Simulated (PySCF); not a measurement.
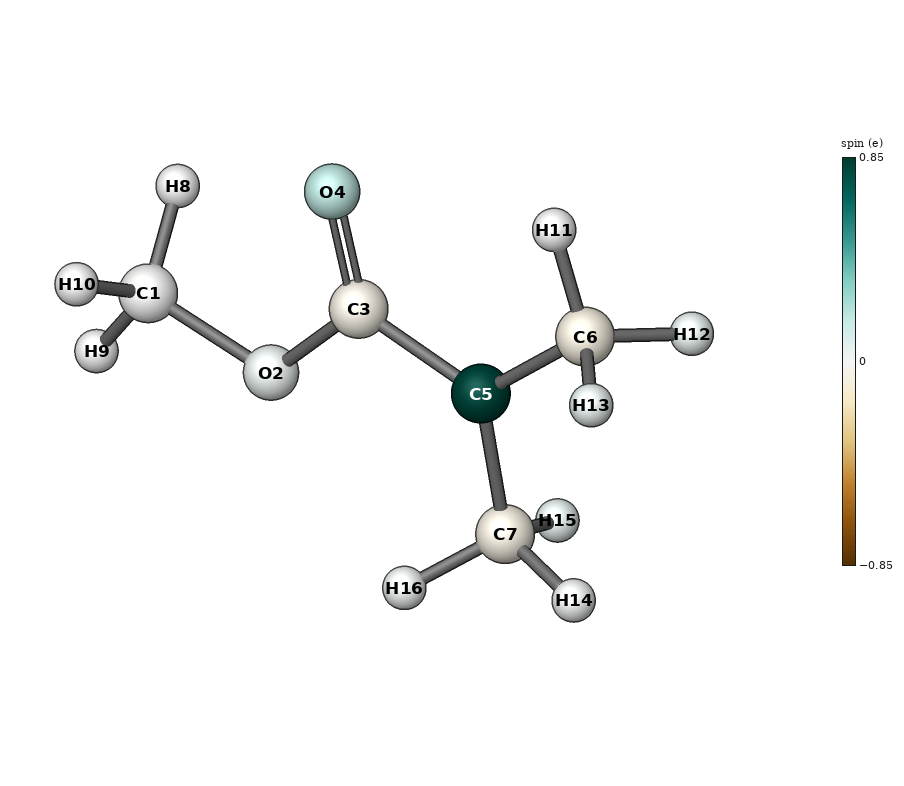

Atoms are coloured by their Mulliken spin populations. State: neutral, doublet. Computed geometry: GFN2-xTB optimisation. No frequency run is at hand to confirm it as a minimum. Properties computed with UKS B3LYP, pcH-1 on C H O, non-relativistic (PySCF 2.14.0).

Which atom carries the largest spin population?

Answer. C5 (0.81 e).

Which atom has the lowest spin population?

Answer. C6 (−0.07 e); a negative value comes from spin polarisation.

List the Mulliken spin populations.

| atom | value (e) |
| --- | --- |
| C1 | 0.00 |
| O2 | 0.03 |
| C3 | −0.05 |
| O4 | 0.19 |
| C5 | 0.81 |
| C6 | −0.07 |
| C7 | −0.06 |
| H8 | 0.00 |
| H9 | 0.00 |
| H10 | 0.00 |
| H11 | 0.00 |
| H12 | 0.04 |
| H13 | 0.04 |
| H14 | 0.01 |
| H15 | 0.05 |
| H16 | 0.02 |

Mulliken values depend strongly on the basis set.

Timing: the PySCF run behind this (16 atoms in its input) took 59 s of wall time on one thread of Arm Neoverse V1, with a peak memory of 0.97 GiB. The host was shared with other jobs, which can slow a run.
